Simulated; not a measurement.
# CaIr2: from a guess to a relaxed structure, part 3 of 4

Aim: relax a trial structure of CaIr2 and see where it ends.

DFT PBE, scalar-relativistic, plane waves, PAW. The steps go on from the part before.

### Step 5. Final relaxation

The end of the coarse run is made exact in the group found at a tolerance of 0.06 Å and reduced to its primitive cell.

File input.yaml:

```yaml
crystal:
  lattice:
    - [2.7961985594, 0.0, 0.0]
    - [0.0, 2.7961985594, 0.0]
    - [0.0, 0.0, 7.0459682213]
  atoms:
    - { symbol: Ca, position: [0.5, 0.5, 0.0] }
    - { symbol: Ir, position: [0.0, 0.0, 0.3269309732] }
    - { symbol: Ir, position: [0.0, 0.0, 0.6730690268] }
basis:
  ecutwfc: 420
kpoints:
  mp_grid: { grid: [16, 16, 8] }
hamiltonian:
  xc: pbe
scf:
  occupations: { method: gaussian, width: 0.1 }
output:
  forces: true
  stress: true
  eigenvalues: true
  write_density: true
  write_potential: true
  elf: true
  volumetric_format: npy
relax:
  adjacent_minimum: "off"
  f_tol: 0.01
  max_steps: 80
  cell: { stress_tol: 0.05 }
```

Started as:

```sh
dft run input.yaml --threads 1 --pin off --max-ram 2560MiB --backend cpu --events-out ev --progress --plain --runs-dir out
```

Standard output:

```text
Warning: RAYON_NUM_THREADS=1 ignored (pool sized by the plan → 1); use --threads N
Engine: dft, aarch64-unknown-linux-gnu
Pseudopotentials: kind: paw
Pseudopotential: Ca, paw, valence charge 10, recommended cutoff 420 eV (normal), Ca.paw
Pseudopotential: Ir, paw, valence charge 17, recommended cutoff 420 eV (normal), Ir.paw
Functional definition: PBE
  parameter kappa = 0.804
  parameter beta = 0.06672455060314922
  exchange = pbe_x(kappa = kappa, mu = beta*pi^2/3)
  correlation = pbe_c(beta = beta)
Crystal: 3 atoms, lattice volume = 55.090 Å³
Basis set: ecut = 420 eV, 1099 PW (Γ), exchange–correlation on 40×40×96 points (8 copies of the dense FFT grid, shifted against one another)
Bands: 27, of which v1, the nominal top of the filled ones, is band 22 counted from 1 (21 counted from 0)
Symmetry: 16 space group operations
Space group: P4/mmm (ITA 123), of the structure as read, at distance tolerance 3.8e-5 Å
k-points: 225 of 2048
Non-local potential: Ca, projectors of the file, l = 0: 3, l = 1: 2, l = 2: 2
Non-local potential: Ir, projectors of the file, l = 0: 3, l = 1: 2, l = 2: 2, l = 3: 1
PAW form: soft (Blöchl's): semilocal exchange-correlation on the pseudo side does not see the compensation charge
PAW one-centre angular grid: Ca, 110 points (default); XC on 64 Gauss nodes
PAW one-centre angular grid: Ir, 590 points (default); XC on 64 Gauss nodes
Initial density: superposition of atomic densities (neutral atoms: chi_scale 0, normalization atom), corrected by the library's trained network
Initial wavefunctions: pseudopotential atomic-orbital guess
Functional: x = pbe(κ = 0.804, μ = 0.2195149727645171), c = pbe(β = 0.06672455060314922)
SCF iter   1: F=—  HF=-25685.884394 eV  |F-HF|=—  |Δ(HF+E_count)|=         —  Δρ=1.17e-2  dr2=4.06e-2  ethr=1.77e-3  ⟨swp⟩=6.6  Hψ=27466  notcnv=0
preconditioner: auto → Kerker (q_TF=auto, 2.628 Å⁻¹)  [metal: Δε(μ)=0.002 eV  Ē_g=9.281 eV  σ=0.100 eV  W_gap=0.01  n_scr=16 (ndim 8)  ℏωp=25.5 eV  f_vac=0.000  D(μ)=3.54/eV (n_scr^D=38)]
SCF iter   2: F=—  HF=-25685.877571 eV  |F-HF|=—  |Δ(HF+E_count)|=   6.82e-3  Δρ=6.27e-3  dr2=2.45e-2  ethr=9.22e-5  ⟨swp⟩=1.0  Hψ=7875  notcnv=0
SCF iter   3: F=—  HF=-25685.873623 eV  |F-HF|=—  |Δ(HF+E_count)|=   3.95e-3  Δρ=1.34e-3  dr2=1.02e-3  ethr=5.56e-5  ⟨swp⟩=2.1  Hψ=7001  notcnv=0
SCF iter   4: F=—  HF=-25685.873463 eV  |F-HF|=—  |Δ(HF+E_count)|=   1.61e-4  Δρ=4.88e-4  dr2=1.79e-4  ethr=2.31e-6  ⟨swp⟩=2.3  Hψ=8432  notcnv=0
SCF iter   5: F=—  HF=-25685.873439 eV  |F-HF|=—  |Δ(HF+E_count)|=   2.38e-5  Δρ=1.63e-4  dr2=3.00e-5  ethr=4.06e-7  ⟨swp⟩=1.0  Hψ=5974  notcnv=0
SCF iter   6: F=—  HF=-25685.873419 eV  |F-HF|=—  |Δ(HF+E_count)|=   1.94e-5  Δρ=3.50e-5  dr2=2.97e-6  ethr=6.82e-8  ⟨swp⟩=2.0  Hψ=7650  notcnv=0
SCF iter   7: F=—  HF=-25685.873419 eV  |F-HF|=—  |Δ(HF+E_count)|=   2.02e-7  Δρ=1.04e-5  dr2=3.47e-7  ethr=6.75e-9  ⟨swp⟩=1.2  Hψ=6010  notcnv=0
SCF iter   8: F=-25685.873419 eV  HF=-25685.873419 eV  |F-HF|=4.14e-8  |Δ(HF+E_count)|=   3.03e-8  Δρ=3.68e-6  dr2=4.47e-8  ethr=2.27e-10  ⟨swp⟩=8.4  Hψ=33790  notcnv=0
the search or the solves at the SCF's close seem to have found levels that the self-consistency loop had missed (the run counts 1). By its estimate they hold under 1e-12 electrons; where the run keeps them, the occupations were computed again with them
SCF 1 converged in 8 iterations: F = -25685.873419 eV  dr2 = 4.47e-8
relax step   1: F+E_penalty+E_count = -25685.87341916 eV  Δ(F+E_penalty+E_count) = +0.000e0 eV  max|allowed force component| = 3.317e-1 eV/Å  Δτ_max = 0.0000 Å  P = -0.495 GPa  Ω = 55.090 Å³  (8 SCF iters, dr2 threshold 1.00e-7 eV, accepted)
Crystal: 3 atoms, lattice volume = 53.989 Å³
Basis set: ecut = 420 eV, 1075 PW (Γ), exchange–correlation on 40×40×96 points (8 copies of the dense FFT grid, shifted against one another)
Initial density: handed on by an earlier stage of this run
Initial wavefunctions: those handed on with the density
iter 1 solved again at ethr=2.86e-4 eV; its pass at ethr=3.10e-3 eV (dr2=1.26e-1 eV) is discarded
SCF iter   1: F=—  HF=-25685.906096 eV  |F-HF|=—  |Δ(HF+E_count)|=         —  Δρ=7.05e-3  dr2=1.25e-1  ethr=2.86e-4  ⟨swp⟩=1.0  Hψ=31684  notcnv=0
preconditioner: auto → Kerker (q_TF=auto, 2.637 Å⁻¹)  [metal: Δε(μ)=0.004 eV  Ē_g=9.307 eV  σ=0.100 eV  W_gap=0.03  n_scr=18 (ndim 8)  ℏωp=25.8 eV  f_vac=0.000  D(μ)=3.93/eV (n_scr^D=48)]
SCF iter   2: F=—  HF=-25685.896495 eV  |F-HF|=—  |Δ(HF+E_count)|=   9.60e-3  Δρ=3.17e-3  dr2=3.55e-2  ethr=2.85e-4  ⟨swp⟩=1.0  Hψ=6075  notcnv=0
SCF iter   3: F=—  HF=-25685.892627 eV  |F-HF|=—  |Δ(HF+E_count)|=   3.87e-3  Δρ=6.27e-4  dr2=1.20e-3  ethr=8.06e-5  ⟨swp⟩=1.1  Hψ=6099  notcnv=0
SCF iter   4: F=—  HF=-25685.892455 eV  |F-HF|=—  |Δ(HF+E_count)|=   1.71e-4  Δρ=2.01e-4  dr2=3.61e-5  ethr=2.73e-6  ⟨swp⟩=2.0  Hψ=7273  notcnv=0
SCF iter   5: F=—  HF=-25685.892425 eV  |F-HF|=—  |Δ(HF+E_count)|=   3.06e-5  Δρ=4.42e-5  dr2=1.77e-6  ethr=8.20e-8  ⟨swp⟩=2.4  Hψ=8489  notcnv=0
SCF iter   6: F=-25685.892425 eV  HF=-25685.892425 eV  |F-HF|=1.20e-8  |Δ(HF+E_count)|=   2.21e-7  Δρ=1.32e-5  dr2=1.38e-7  ethr=6.82e-10  ⟨swp⟩=9.2  Hψ=40801  notcnv=0
SCF 2 converged in 6 iterations: F = -25685.892425 eV  dr2 = 1.38e-7
relax step   2: F+E_penalty+E_count = -25685.89242502 eV  Δ(F+E_penalty+E_count) = -1.901e-2 eV  max|allowed force component| = 1.117e-1 eV/Å  Δτ_max = 0.0039 Å  P = +1.018 GPa  Ω = 53.989 Å³  energy of the carried Pulay correction = +2.725e-4 eV  (6 SCF iters, dr2 threshold 3.00e-7 eV, accepted)
Crystal: 3 atoms, lattice volume = 54.605 Å³
iter 1 solved again at ethr=7.57e-5 eV; its pass at ethr=3.10e-3 eV (dr2=3.33e-2 eV) is discarded
SCF iter   1: F=—  HF=-25685.897398 eV  |F-HF|=—  |Δ(HF+E_count)|=         —  Δρ=3.23e-3  dr2=3.37e-2  ethr=7.57e-5  ⟨swp⟩=1.0  Hψ=29152  notcnv=0
preconditioner: auto → Kerker (q_TF=auto, 2.632 Å⁻¹)  [metal: Δε(μ)=0.006 eV  Ē_g=9.296 eV  σ=0.100 eV  W_gap=0.04  n_scr=16 (ndim 8)  ℏωp=25.6 eV  f_vac=0.000  D(μ)=3.70/eV (n_scr^D=46)]
SCF iter   2: F=—  HF=-25685.894840 eV  |F-HF|=—  |Δ(HF+E_count)|=   2.56e-3  Δρ=1.48e-3  dr2=9.69e-3  ethr=7.57e-5  ⟨swp⟩=1.0  Hψ=6075  notcnv=0
SCF iter   3: F=—  HF=-25685.893821 eV  |F-HF|=—  |Δ(HF+E_count)|=   1.02e-3  Δρ=3.53e-4  dr2=3.54e-4  ethr=2.20e-5  ⟨swp⟩=1.2  Hψ=6129  notcnv=0
SCF iter   4: F=—  HF=-25685.893761 eV  |F-HF|=—  |Δ(HF+E_count)|=   5.96e-5  Δρ=1.10e-4  dr2=1.16e-5  ethr=8.04e-7  ⟨swp⟩=2.2  Hψ=7633  notcnv=0
SCF iter   5: F=—  HF=-25685.893753 eV  |F-HF|=—  |Δ(HF+E_count)|=   8.16e-6  Δρ=2.36e-5  dr2=4.29e-7  ethr=2.63e-8  ⟨swp⟩=2.1  Hψ=8132  notcnv=0
SCF iter   6: F=-25685.893753 eV  HF=-25685.893753 eV  |F-HF|=2.44e-9  |Δ(HF+E_count)|=   8.84e-8  Δρ=7.69e-6  dr2=4.99e-8  ethr=6.82e-10  ⟨swp⟩=8.7  Hψ=37428  notcnv=0
SCF 3 converged in 6 iterations: F = -25685.893753 eV  dr2 = 4.99e-8
relax step   3: F+E_penalty+E_count = -25685.89375316 eV  Δ(F+E_penalty+E_count) = -1.328e-3 eV  max|allowed force component| = 3.175e-2 eV/Å  Δτ_max = 0.0072 Å  P = -0.632 GPa  Ω = 54.605 Å³  energy of the carried Pulay correction = +1.194e-4 eV  (6 SCF iters, dr2 threshold 3.00e-7 eV, accepted)
Crystal: 3 atoms, lattice volume = 54.307 Å³
iter 1 solved again at ethr=1.84e-5 eV; its pass at ethr=3.10e-3 eV (dr2=8.08e-3 eV) is discarded
SCF iter   1: F=—  HF=-25685.895017 eV  |F-HF|=—  |Δ(HF+E_count)|=         —  Δρ=1.46e-3  dr2=8.12e-3  ethr=1.84e-5  ⟨swp⟩=1.0  Hψ=23742  notcnv=0
preconditioner: auto → Kerker (q_TF=auto, 2.634 Å⁻¹)  [metal: Δε(μ)=0.002 eV  Ē_g=9.301 eV  σ=0.100 eV  W_gap=0.01  n_scr=16 (ndim 8)  ℏωp=25.7 eV  f_vac=0.000  D(μ)=3.85/eV (n_scr^D=48)]
SCF iter   2: F=—  HF=-25685.894451 eV  |F-HF|=—  |Δ(HF+E_count)|=   5.66e-4  Δρ=6.98e-4  dr2=2.46e-3  ethr=1.84e-5  ⟨swp⟩=1.0  Hψ=6075  notcnv=0
SCF iter   3: F=—  HF=-25685.894186 eV  |F-HF|=—  |Δ(HF+E_count)|=   2.65e-4  Δρ=1.73e-4  dr2=8.25e-5  ethr=5.59e-6  ⟨swp⟩=1.2  Hψ=6134  notcnv=0
SCF iter   4: F=—  HF=-25685.894162 eV  |F-HF|=—  |Δ(HF+E_count)|=   2.41e-5  Δρ=6.08e-5  dr2=3.02e-6  ethr=1.88e-7  ⟨swp⟩=2.1  Hψ=7630  notcnv=0
iter 5 did not close the SCF: its close was put off for the readings that it lacked (scf_convergence_deferred on its scf_iter line)
SCF iter   5: F=-25685.894162 eV  HF=-25685.894162 eV  |F-HF|=1.57e-8  |Δ(HF+E_count)|=   1.24e-7  Δρ=1.64e-5  dr2=1.93e-7  ethr=6.86e-9  ⟨swp⟩=2.4  Hψ=8164  notcnv=0
SCF iter   6: F=-25685.894162 eV  HF=-25685.894162 eV  |F-HF|=1.64e-10  |Δ(HF+E_count)|=   2.62e-8  Δρ=4.84e-6  dr2=1.68e-8  ethr=4.39e-10  ⟨swp⟩=6.0  Hψ=36382  notcnv=0
SCF 4 converged in 6 iterations: F = -25685.894162 eV  dr2 = 1.68e-8
relax step   4: F+E_penalty+E_count = -25685.89416169 eV  Δ(F+E_penalty+E_count) = -4.085e-4 eV  max|allowed force component| = 3.135e-2 eV/Å  Δτ_max = 0.0017 Å  P = +0.171 GPa  Ω = 54.307 Å³  energy of the carried Pulay correction = +1.931e-4 eV  (6 SCF iters, dr2 threshold 3.00e-7 eV, accepted)
Crystal: 3 atoms, lattice volume = 54.374 Å³
iter 1 solved again at ethr=1.10e-6 eV; its pass at ethr=3.10e-3 eV (dr2=4.85e-4 eV) is discarded
SCF iter   1: F=—  HF=-25685.894392 eV  |F-HF|=—  |Δ(HF+E_count)|=         —  Δρ=3.80e-4  dr2=4.91e-4  ethr=1.10e-6  ⟨swp⟩=2.8  Hψ=26787  notcnv=0
preconditioner: auto → Kerker (q_TF=auto, 2.634 Å⁻¹)  [metal: Δε(μ)=0.004 eV  Ē_g=9.303 eV  σ=0.100 eV  W_gap=0.02  n_scr=16 (ndim 8)  ℏωp=25.7 eV  f_vac=0.000  D(μ)=3.77/eV (n_scr^D=48)]
SCF iter   2: F=—  HF=-25685.894354 eV  |F-HF|=—  |Δ(HF+E_count)|=   3.82e-5  Δρ=1.95e-4  dr2=1.47e-4  ethr=1.10e-6  ⟨swp⟩=1.0  Hψ=6075  notcnv=0
SCF iter   3: F=—  HF=-25685.894317 eV  |F-HF|=—  |Δ(HF+E_count)|=   3.64e-5  Δρ=4.74e-5  dr2=7.60e-6  ethr=3.33e-7  ⟨swp⟩=1.0  Hψ=6079  notcnv=0
SCF iter   4: F=—  HF=-25685.894315 eV  |F-HF|=—  |Δ(HF+E_count)|=   1.78e-6  Δρ=2.07e-5  dr2=5.17e-7  ethr=1.73e-8  ⟨swp⟩=1.1  Hψ=6111  notcnv=0
iter 5 did not close the SCF: its close was put off for the readings that it lacked (scf_convergence_deferred on its scf_iter line)
SCF iter   5: F=-25685.894315 eV  HF=-25685.894315 eV  |F-HF|=6.53e-8  |Δ(HF+E_count)|=   8.22e-8  Δρ=7.80e-6  dr2=8.94e-8  ethr=1.18e-9  ⟨swp⟩=2.0  Hψ=8462  notcnv=0
SCF iter   6: F=-25685.894315 eV  HF=-25685.894315 eV  |F-HF|=1.09e-10  |Δ(HF+E_count)|=   9.39e-9  Δρ=1.65e-6  dr2=1.66e-9  ethr=2.03e-10  ⟨swp⟩=5.2  Hψ=33687  notcnv=0
the search or the solves at the SCF's close seem to have found levels that the self-consistency loop had missed (the run counts 1). By its estimate they hold under 1e-12 electrons; where the run keeps them, the occupations were computed again with them
SCF 5 converged in 6 iterations: F = -25685.894315 eV  dr2 = 1.66e-9
relax step   5: F+E_penalty+E_count = -25685.89431538 eV  Δ(F+E_penalty+E_count) = -1.537e-4 eV  max|allowed force component| = 3.882e-3 eV/Å  Δτ_max = 0.0024 Å  P = -0.010 GPa  Ω = 54.374 Å³  energy of the carried Pulay correction = +1.765e-4 eV  (6 SCF iters, dr2 threshold 3.00e-7 eV, accepted)
Initial wavefunctions: pseudopotential atomic-orbital guess (no wavefunctions were taken with the density)
iter 1 solved again at ethr=1.60e-5 eV; its pass at ethr=3.10e-3 eV (dr2=7.05e-3 eV) is discarded
SCF iter   1: F=—  HF=-25685.894102 eV  |F-HF|=—  |Δ(HF+E_count)|=         —  Δρ=1.12e-4  dr2=4.43e-7  ethr=1.60e-5  ⟨swp⟩=1.8  Hψ=35563  notcnv=0
eigensolver tolerance schedule: the retry pair's looser diagonalisation over-reported the residual by 15890.87 of it (diagonalisation noise at an unbounded share of the residual, at the tolerance the schedule requests for it); recorded, not acted on — ethr = c·dr2/N_el stays at c = 1.0e-1
preconditioner: auto → Kerker (q_TF=auto, 2.634 Å⁻¹)  [metal: Δε(μ)=0.004 eV  Ē_g=9.302 eV  σ=0.100 eV  W_gap=0.02  n_scr=16 (ndim 8)  ℏωp=25.7 eV  f_vac=0.000  D(μ)=3.79/eV (n_scr^D=48)]
SCF iter   2: F=—  HF=-25685.894121 eV  |F-HF|=—  |Δ(HF+E_count)|=   1.90e-5  Δρ=5.78e-5  dr2=1.17e-7  ethr=1.01e-9  ⟨swp⟩=3.0  Hψ=13863  notcnv=0
SCF iter   3: F=—  HF=-25685.894126 eV  |F-HF|=—  |Δ(HF+E_count)|=   4.88e-6  Δρ=2.28e-5  dr2=2.06e-8  ethr=2.66e-10  ⟨swp⟩=1.2  Hψ=7146  notcnv=0
SCF iter   4: F=—  HF=-25685.894127 eV  |F-HF|=—  |Δ(HF+E_count)|=   8.86e-7  Δρ=1.48e-6  dr2=5.57e-10  ethr=4.69e-11  ⟨swp⟩=2.7  Hψ=10911  notcnv=0
SCF iter   5: F=—  HF=-25685.894127 eV  |F-HF|=—  |Δ(HF+E_count)|=  8.77e-10  Δρ=5.18e-7  dr2=1.28e-10  ethr=1.27e-12  ⟨swp⟩=1.2  Hψ=6353  notcnv=0
SCF iter   6: F=-25685.894127 eV  HF=-25685.894127 eV  |F-HF|=0.00e0  |Δ(HF+E_count)|=  1.46e-11  Δρ=2.12e-7  dr2=1.79e-11  ethr=1.00e-12  ⟨swp⟩=5.0  Hψ=23618  notcnv=0
SCF 6 converged in 6 iterations: F = -25685.894127 eV  dr2 = 1.79e-11
relax step   6: F+E_penalty+E_count = -25685.89412706 eV  Δ(F+E_penalty+E_count) = +1.883e-4 eV  max|allowed force component| = 4.029e-3 eV/Å  Δτ_max = 0.0000 Å  P = -0.006 GPa  Ω = 54.374 Å³  stress off target by 8.49e-3 GPa  SCF on the basis re-selected at this cell (its energy is not comparable with the rows above)  (6 SCF iters)
basis re-selected at this cell: Δ(F+E_penalty+E_count) = +1.883e-4 eV, ΔP = +0.004 GPa vs the last step (what re-selecting the basis moved, of the pressure what is left beyond the Pulay correction that the steps carried, after the strain that the cell walked since its last selection, with what the two solves' SCF thresholds leave and, on support functions, any second-order correction that the steps lacked; it is no measure of the basis error at this ecutwfc). This SCF's stress stands 8.49e-3 GPa from its target on what of the cell is left free (relax.cell.stress_tol is 5.00e-2 GPa) and its largest allowed force component is 4.03e-3 eV/Å (relax.f_tol is 1.00e-2 eV/Å): within both
SCF converged after 6 iterations
Free energy (F): -25685.894127 eV
Harris-Foulkes:  -25685.894127 eV  (|F-HF|=0.00e0)
Internal energy: -25685.875164 eV  (E = F + TS)
E sigma→0 (E₀):  -25685.884646 eV
Entropy (-TS):   -0.018963 eV (-6.321 meV/atom)
Fermi energy:    16.736949 eV
--- Per-component energies (eV) ---
  E_band       = -478.177887
  E_kinetic    = 1524.934504
  E_local      = -3722.143823  (includes V_loc(G=0)·N_el)
  E_nonlocal   = 213.005962
  E_hartree    = 1402.668837
  E_xc         = -671.915042
  E_vxc        = -769.626594  (∫ρ·V_xc dr)
  E_paw        = -19306.040981  (= ΣΔE_a)
  E_vpaw       = -529.685861  (= ΣTr[D̂ρ^β])
  E_aug_tail   = 0.000116  (compensation charges beyond the density's cutoff)
  E_ewald      = -5126.384738
  E_smearing   = -0.018963  (= −TS)
  E_closure    = 0.000000  (closes the sum)
  Σ components = -25685.894127   (vs F -25685.894127, Δ=0.00e0)
--- Forces (eV/Å), atoms counted from 1 ---
  atom   1  Ca     0.00000000     0.00000000     0.00000000
  atom   2  Ir    -0.00000000     0.00000000     0.00402947
  atom   3  Ir     0.00000000    -0.00000000    -0.00402947
  max |Σ_I F_I| component: 3.16e-30 eV/Å
--- Stress (GPa, compression-positive) ---
       -0.005254       0.000000      -0.000000
        0.000000      -0.005254       0.000000
       -0.000000       0.000000      -0.008488
  P = ⅓ Tr σ = -0.0063 GPa (-0.063 kbar)
--- Band table (eV; the first three rows and the last of 225) ---
  k-point 0: bands = ["-75.0932", "-75.0589", "-32.2954", "-31.8118", "-31.7553", "-31.7553", "-31.7095", "-31.7095", "-23.7205", "-4.6503", "-4.0183", "-4.0183", "9.0586", "11.2252", "11.9857", "12.0926", "12.6189", "14.8792", "15.3483", "15.3483", "15.9447", "16.9117", "16.9117", "17.4410", "17.6600", "18.1729", "19.0386"]
  k-point 1: bands = ["-75.0932", "-75.0589", "-32.2953", "-31.8119", "-31.7553", "-31.7553", "-31.7095", "-31.7095", "-23.7205", "-4.6507", "-4.0183", "-4.0183", "9.1083", "11.1509", "12.0277", "12.0969", "12.6133", "14.5119", "15.3359", "15.3359", "16.3724", "16.9345", "16.9345", "17.4417", "17.6593", "18.1766", "19.0468"]
  k-point 2: bands = ["-75.0932", "-75.0589", "-32.2950", "-31.8123", "-31.7553", "-31.7553", "-31.7095", "-31.7095", "-23.7204", "-4.6518", "-4.0183", "-4.0183", "9.2446", "10.9598", "12.1079", "12.1375", "12.5991", "13.9705", "15.3071", "15.3071", "16.9887", "16.9887", "17.0710", "17.4434", "17.6574", "18.1855", "19.0530"]
  k-point 224: bands = ["-75.0584", "-75.0246", "-32.2208", "-32.0702", "-32.0702", "-32.0168", "-32.0168", "-31.7519", "-23.1976", "-5.3715", "-5.3715", "-4.1512", "11.9503", "12.4898", "12.5074", "12.5074", "13.2505", "14.4062", "14.9432", "14.9432", "18.5492", "18.5492", "18.9382", "19.0968", "19.4897", "22.8435", "23.7799"]
--- Relaxed structure (5 steps of the walk, 5 accepted, 1 SCFs on fresh bases) ---
  F+E_penalty+E_count = -25685.89412706 eV   max|allowed force component| = 4.029e-3 eV/Å   (the final SCF, on the basis selected at the relaxed cell)
  cell:  # Å, volume = 54.3742 Å³
    - [2.7586127867250463, -3.538258865234985e-35, 6.8288389350342e-33]
    - [-3.538258865234985e-35, 2.7586127867250463, -1.415303546093994e-34]
    - [1.6850935937392431e-32, -3.566336080014033e-34, 7.145153488493543]
  atoms:
    - { symbol: Ca, position: [0.5, 0.5, 1.0258369405337891e-20] }
    - { symbol: Ir, position: [-8.106469993652917e-34, -2.277954129631795e-35, 0.3254607496060974] }
    - { symbol: Ir, position: [-7.632938579878818e-34, -2.1703342494917099e-35, 0.6745392503939024] }
```

Run time: 81 s. Hardware: 1 thread of Arm Neoverse V2, shared host; peak memory 0.52 GiB.

Step by step:

| step | E - E(step 1) (eV/cell) | largest force component (eV/Å) | pressure (GPa) | volume (Å³) |
| --- | --- | --- | --- | --- |
| 1 | 0.0000 | 0.3317 | -0.50 | 55.09 |
| 2 | -0.0190 | 0.1117 | 1.02 | 53.99 |
| 3 | -0.0203 | 0.0317 | -0.63 | 54.61 |
| 4 | -0.0207 | 0.0313 | 0.17 | 54.31 |
| 5 | -0.0209 | 0.0039 | -0.01 | 54.37 |
| 6 | -0.0207 | 0.0040 | -0.01 | 54.37 |

Step 1 is the start. Step 6 repeats the geometry before it on a plane-wave basis chosen anew for that cell, so its energy need not be comparable with the rows above.

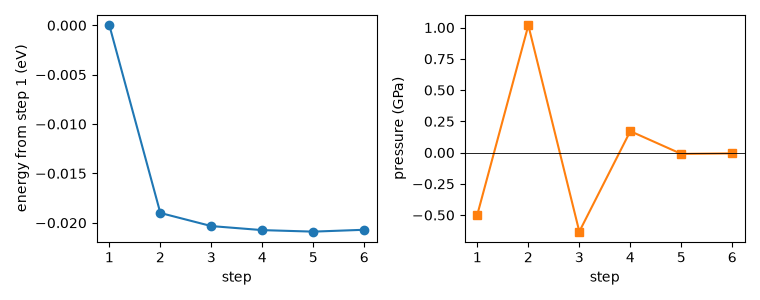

Energy and pressure along the relaxation.

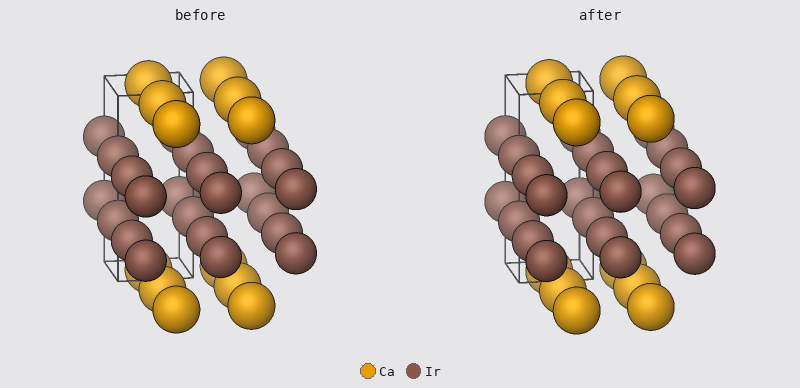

Before and after, at one scale.

|  | before | after | change |
| --- | --- | --- | --- |
| a (Å) | 2.796 | 2.759 | -1.3 % |
| b (Å) | 2.796 | 2.759 | -1.3 % |
| c (Å) | 7.046 | 7.145 | +1.4 % |
| volume (Å³/atom) | 18.36 | 18.12 | -1.3 % |
| shortest distance (Å) | 2.439 | 2.494 | +2.3 % |
| space group (0.01 Å) | P4/mmm | P4/mmm | same |

Forces and stress were held to the start's 16 operations: a distortion of lower symmetry was not tested.

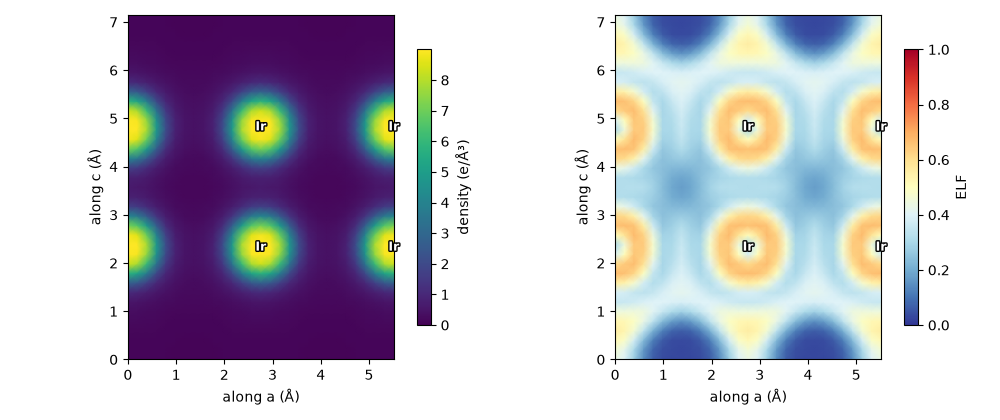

Density (left) and ELF (right) in a lattice plane of the grid's cell (edges 2.76 and 7.15 Å, at 1.000 of the third edge), which holds Ir. Only atoms in the plane are labelled. Both are smooth fields of the valence electrons: close to the nuclei they are not physical.

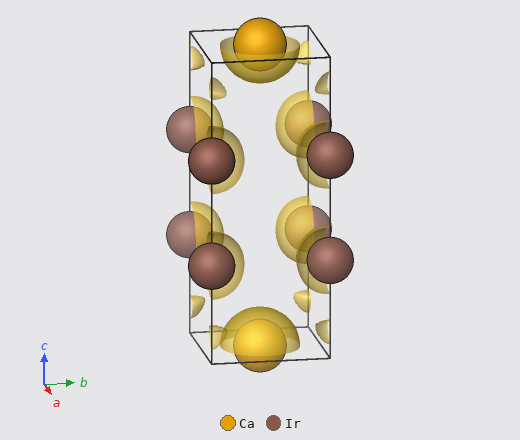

Surface of ELF = 0.50, drawn in one cell.

Maxima of ELF outside the ion cores: 0.56 between the atoms, 1.7 Å from Ir.

(Continued in part 4 of 4.)
